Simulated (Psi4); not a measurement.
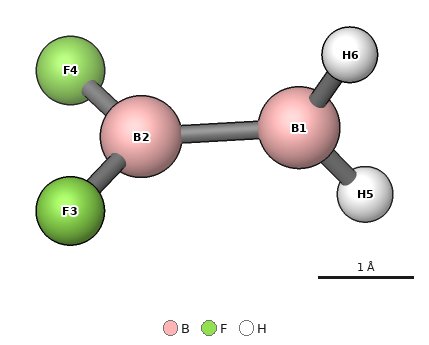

The structure as given in the input (ball-and-stick view, seen at a tilt; atoms are numbered from 1 in the order of the input).

Excited-state calculation of B2H2F2

System: B2H2F2, SMILES BB(F)F.
Method: TDA (wB97X)/def2-SVP, RKS (Psi4 1.11).

The geometry comes from this level: GFN2-xTB.

### Output
```
Psi4 1.11 release

   => Loading Basis Set <=

    Name: DEF2-SVP
    Role: ORBITAL
    Keyword: BASIS

         ---------------------------------------------------------
                                   SCF
                              RKS Reference
                        1 Threads,   1525 MiB Core
         ---------------------------------------------------------

  ==> Geometry <==

    Molecular point group: c1
    Full point group: C1

    Geometry (in Bohr), charge = 0, multiplicity = 1:

       Center              X                  Y                   Z               Mass
    ------------   -----------------  -----------------  -----------------  -----------------
         B           -1.451927681333     2.733513713683    -1.188072791694    11.009305360000
         B           -0.074109461333     0.138126063683    -0.055503231694    11.009305360000
         F            0.494603618667    -1.870728396317    -1.444244061694    18.998403162730
         F            0.597839348667    -0.185054896317     2.336134148306    18.998403162730
         H           -3.646882361333     2.955669923683    -1.254799021694     1.007825032230
         H           -0.276480231333     4.428390183683    -1.973518551694     1.007825032230

  Running in c1 symmetry.

  Rotational constants: A =      0.35428  B =      0.26413  C =      0.15690 [cm^-1]
  Rotational constants: A =  10620.97272  B =   7918.33621  C =   4703.67586 [MHz]
  Nuclear repulsion =   93.948527891062440

  Charge       = 0
  Multiplicity = 1
  Electrons    = 30
  Nalpha       = 15
  Nbeta        = 15

  ==> Algorithm <==

  SCF Algorithm Type is PK.
  DIIS enabled.
  MOM disabled.
  Fractional occupation disabled.
  Guess Type is SAD.
  Energy threshold   = 1.00e-06
  Density threshold  = 1.00e-06
  Integral threshold = 1.00e-12

  ==> Primary Basis <==

  Basis Set: DEF2-SVP
    Blend: DEF2-SVP
    Number of shells: 30
    Number of basis functions: 66
    Number of Cartesian functions: 70
    Spherical Harmonics?: true
    Max angular momentum: 2

  ==> DFT Potential <==

   => LibXC <=

    Version 7.1.2

   => Composite Functional: WB97X <=

    wB97X Hyb-GGA Exchange-Correlation Functional

    Deriv               =              1
    GGA                 =           TRUE
    Meta                =          FALSE

    Exchange Hybrid     =           TRUE
    MP2 Hybrid          =          FALSE

   => Exchange-Correlation Functionals <=

    1.0000   wB97X range-separated functional

   => Exact (HF) Exchange <=

    0.8423            HF,LR [omega = 0.3000]
    0.1577               HF

   => LibXC Density Thresholds  <==

    XC_HYB_GGA_XC_WB97X:  1.00E-14

   => Molecular Quadrature <=

    Radial Scheme          =       TREUTLER
    Pruning Scheme         =           NONE
    Nuclear Scheme         =       TREUTLER

    Blocking Scheme        =         OCTREE
    BS radius alpha        =              1
    Pruning alpha          =              1
    Radial Points          =             99
    Spherical Points       =            590
    Total Points           =         335382
    Total Blocks           =           2453
    Max Points             =            256
    Max Functions          =             65
    Weights Tolerance      =       1.00E-15

  ==> Integral Setup <==

  Using in-core PK algorithm.
   Calculation information:
      Number of atoms:                   6
      Number of AO shells:              30
      Number of primitives:             58
      Number of atomic orbitals:        70
      Number of basis functions:        66

      Integral cutoff                 1.00e-12
      Number of threads:                 1

  Performing in-core PK
  Using 7336098 doubles for integral storage.
  We computed 103722 shell quartets total.
  Whereas there are 108345 unique shell quartets.

  Computing range-separated integrals for PK
  We computed 103722 wK shell quartets total.
  Whereas there are 108345 wK unique shell quartets.

  ==> DiskJK: Disk-Based J/K Matrices <==

    J tasked:                  Yes
    K tasked:                  Yes
    wK tasked:                 Yes
    Omega:               3.000E-01
    Memory [MiB]:              629
    Schwarz Cutoff:          1E-12

  Cached 100.0% of DFT collocation blocks in 0.503 [GiB].

  Minimum eigenvalue in the overlap matrix is 3.6189630137E-03.
  Reciprocal condition number of the overlap matrix is 7.8803398844E-04.
    Using symmetric orthogonalization.

  ==> Pre-Iterations <==

  SCF Guess: Superposition of Atomic Densities via on-the-fly atomic UHF (no occupation information).

   -------------------------
    Irrep   Nso     Nmo
   -------------------------
     A         66      66
   -------------------------
    Total      66      66
   -------------------------

  ==> Iterations <==

                        Total Energy        Delta E     RMS |[F,P]|

   @RKS iter SAD:  -249.43380945538379   -2.49434e+02   0.00000e+00
   @RKS iter   1:  -250.35791484911118   -9.24105e-01   5.94019e-03 ADIIS/DIIS
   @RKS iter   2:  -250.36869648210472   -1.07816e-02   5.77573e-03 ADIIS/DIIS
   @RKS iter   3:  -250.41141507222531   -4.27186e-02   3.50403e-04 ADIIS/DIIS
   @RKS iter   4:  -250.41175666259852   -3.41590e-04   7.09647e-05 DIIS
   @RKS iter   5:  -250.41178862493831   -3.19623e-05   1.21914e-05 DIIS
   @RKS iter   6:  -250.41178981424576   -1.18931e-06   3.61349e-06 DIIS
   @RKS iter   7:  -250.41178987106733   -5.68216e-08   2.43305e-06 DIIS
   @RKS iter   8:  -250.41178988012308   -9.05575e-09   2.81844e-07 DIIS
  Energy and wave function converged.

  ==> Post-Iterations <==

   Electrons on quadrature grid:
      Ntotal   =   29.9999999429 ; deviation = -5.715e-08

    Orbital Energies [Eh]
    ---------------------

    Doubly Occupied:

       1A    -24.755932     2A    -24.755535     3A     -6.943376
       4A     -6.872848     5A     -1.340080     6A     -1.301679
       7A     -0.698561     8A     -0.661034     9A     -0.636523
      10A     -0.601675    11A     -0.583587    12A     -0.539845
      13A     -0.520717    14A     -0.476421    15A     -0.440865

    Virtual:

      16A      0.000648    17A      0.089153    18A      0.202651
      19A      0.243151    20A      0.289385    21A      0.298698
      22A      0.299397    23A      0.301159    24A      0.380982
      25A      0.416749    26A      0.420710    27A      0.421254
      28A      0.556273    29A      0.580851    30A      0.618200
      31A      0.766899    32A      0.791799    33A      0.995121
      34A      1.105566    35A      1.189738    36A      1.190982
      37A      1.221243    38A      1.293693    39A      1.334506
      40A      1.355949    41A      1.389853    42A      1.461761
      43A      1.477770    44A      1.520022    45A      1.524842
      46A      1.595591    47A      1.667918    48A      1.669540
      49A      1.809683    50A      1.849822    51A      1.967922
      52A      1.999062    53A      2.103197    54A      2.296415
      55A      2.656665    56A      2.756832    57A      3.150127
      58A      3.164467    59A      3.169143    60A      3.202996
      61A      3.281060    62A      3.437824    63A      3.474515
      64A      3.792578    65A      3.888494    66A      3.909580

    Final Occupation by Irrep:
              A
    DOCC [    15 ]
    NA   [    15 ]
    NB   [    15 ]

  @RKS Final Energy:  -250.41178988012308

   => Energetics <=

    Nuclear Repulsion Energy =             93.9485278910624402
    One-Electron Energy =                -532.2425027993253934
    Two-Electron Energy =                 209.1195527794906468
    DFT Exchange-Correlation Energy =     -21.2373677513507850
    Empirical Dispersion Energy =           0.0000000000000000
    VV10 Nonlocal Energy =                  0.0000000000000000
    Total Energy =                       -250.4117898801230808

Computation Completed

Properties will be evaluated at   0.000000,   0.000000,   0.000000 [a0]

Properties computed using the SCF density matrix

 Multipole Moments:

 ------------------------------------------------------------------------------------
     Multipole            Electronic (a.u.)      Nuclear  (a.u.)        Total (a.u.)
 ------------------------------------------------------------------------------------

 L = 1.  Multiply by 2.5417464519 to convert [e a0] to [Debye]
 Dipole X            :          1.4667468           -1.7215616           -0.2548148
 Dipole Y            :         -2.7602436            3.2402094            0.4799658
 Dipole Z            :          1.2162496           -1.4191869           -0.2029373
 Magnitude           :                                                    0.5800701

 ------------------------------------------------------------------------------------

	total time  =          6 seconds =       0.10 minutes

******************************************************************************************
**********                               WARNING                                **********
**********       The names of excited state variables changed between 1.5       **********
**********     and 1.6. For a quick solution, remove the symmetry specifier     **********
**********   from the variable name. For full details, see 'Notes on Psivars'   **********
**********                        in the documentation.                         **********
******************************************************************************************

         ---------------------------------------------------------
                         TDSCF excitation energies
         ---------------------------------------------------------

  ==> Options <==

     Residual threshold  : 1.0000e-04
     Initial guess       : denominators
     Reference           : RHF
     Solver type         : TDA (Davidson)

  ==> Requested Excitations <==

      4 singlet states with A symmetry

  ==> Seeking the lowest 4 singlet states with A symmetry

                         Generalized Davidson Solver

  ==> Options <==

    Max number of iterations        = 60
    Eigenvector tolerance           = 1.0000e-04
    Max number of expansion vectors = 800

  => Iterations <=
                           Max[D[value]]     Max[|R|]   # vectors
  DavidsonSolver iter   1:   3.40294e-01  8.19031e-02     16
  DavidsonSolver iter   2:   1.04371e-02  2.94479e-02     20
  DavidsonSolver iter   3:   1.01830e-03  6.21315e-03     24
  DavidsonSolver iter   4:   8.22914e-05  2.16597e-03     28
  DavidsonSolver iter   5:   7.23073e-06  6.50666e-04     32
  DavidsonSolver iter   6:   5.58224e-07  1.71756e-04     35
  DavidsonSolver iter   7:   2.36898e-08  9.60334e-05     36      Converged

******************************************************************************************
**********                               WARNING                                **********
**********  Length-gauge rotatory strengths are **NOT** gauge-origin invariant  **********
******************************************************************************************

                                    Excitation Energy         Total Energy        Oscillator Strength             Rotatory Strength
     #   Sym: GS->ES (Trans)        au              eV              au          au (length)    au (velocity)    au (length)    au (velocity)
    ---- -------------------- --------------- --------------- --------------- --------------- --------------- --------------- ---------------
     1        A->A (1 A)       0.19749         5.37401        -250.21430       0.0024          0.0018          0.0010          0.0000
     2        A->A (1 A)       0.22060         6.00291        -250.19119       0.0000          0.0000         -0.0013         -0.0006
     3        A->A (1 A)       0.30424         8.27881        -250.10755       0.0794          0.0142         -0.0024         -0.0010
     4        A->A (1 A)       0.33427         9.09600        -250.07752       0.0121          0.0049          0.0006          0.0004

Contributing excitations
Only contributions with abs(coeff) > 1.00e-01 will be printed:

Excited State    1 (1 A):   0.19749 au   230.71 nm f = 0.0024
  Sums of squares: Xssq =  1.000000e+00
     11a  ->  16a     0.160000 ( 2.560%)
     15a  ->  16a    -0.981004 (96.237%)

Excited State    2 (1 A):   0.22060 au   206.54 nm f = 0.0000
  Sums of squares: Xssq =  1.000000e+00
     14a  ->  16a     0.994598 (98.922%)

Excited State    3 (1 A):   0.30424 au   149.76 nm f = 0.0794
  Sums of squares: Xssq =  1.000000e+00
     11a  ->  17a     0.127177 ( 1.617%)
     15a  ->  17a     0.976513 (95.358%)

Excited State    4 (1 A):   0.33427 au   136.31 nm f = 0.0121
  Sums of squares: Xssq =  1.000000e+00
     13a  ->  16a     0.985926 (97.205%)

******************************************************************************************
**********                               WARNING                                **********
**********       The names of excited state variables changed between 1.5       **********
**********     and 1.6. For a quick solution, remove the symmetry specifier     **********
**********   from the variable name. For full details, see 'Notes on Psivars'   **********
**********                        in the documentation.                         **********
******************************************************************************************

    Psi4 run time: 0:00:17.54
```

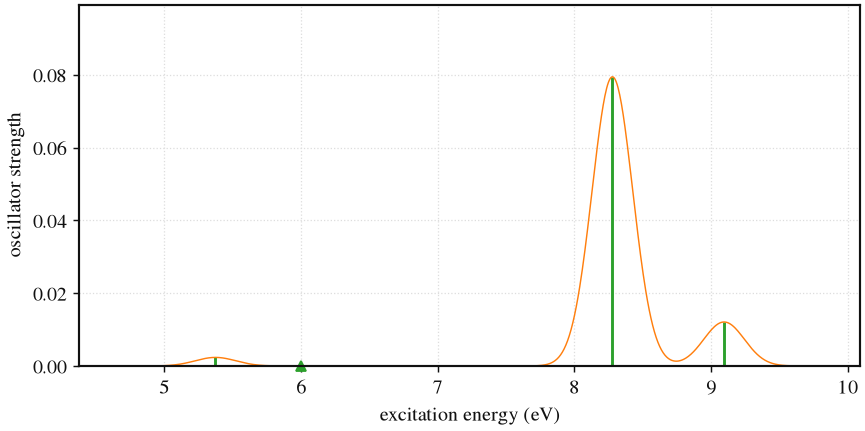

Computed excitations as sticks (degenerate states added up, dark ones marked on the axis), with a Gaussian envelope of 0.35 eV full width at half maximum, scaled to the tallest. Of the 4 states the lowest lies at 5.37 eV (f = 0.002); the strongest line is at 8.28 eV, or 150 nm (f = 0.079).

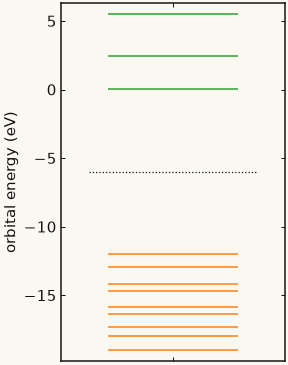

Orbital energies near the frontier; the dotted line parts filled from empty levels, and levels within 0.02 eV of each other stand side by side. Highest filled −12.00 eV, lowest empty 0.02 eV, 12.02 eV apart.

This output came from the following input.

### The input (calc.dat)
```python
memory 1600 MB

molecule system {
  B     -0.72576822     1.36685780    -0.59140869
  B      0.65205000    -1.22852985     0.54116087
  F      1.22076308    -3.23738431    -0.84757996
  F      1.32399881    -1.55171081     2.93279825
  H     -2.92072290     1.58901401    -0.65813492
  H      0.44967923     3.06173427    -1.37685445
  units au
  symmetry c1
}

set basis def2-SVP
set reference rks
set puream true
set scf_type pk
set dft_radial_points 99
set dft_spherical_points 590
set d_convergence 1e-06
set e_convergence 1e-06
set save_jk true

from psi4.driver.procrouting.response.scf_response import tdscf_excitations
energy_value, wavefunction = energy("wb97x", return_wfn=True)
states = tdscf_excitations(wavefunction, states=4, tda=True)
```

Command:
```bash
psi4 -i calc.dat -o calc.out -n 1
```

### Summary

| quantity | value |
| --- | --- |
| outcome | converged |
| total energy | −250.411790 hartree |
| basis functions | 66 |
| HOMO | −12.00 eV |
| LUMO | 0.02 eV |
| dipole moment | 1.47 D |
| lowest excitation | 5.37 eV |
| hardware | 1 thread of INTEL XEON PLATINUM @ 2.30GHz (Emerald Rapids), 24 GiB of memory available, shared host |
| wall time | 19 s |
| peak memory | 0.81 GiB |
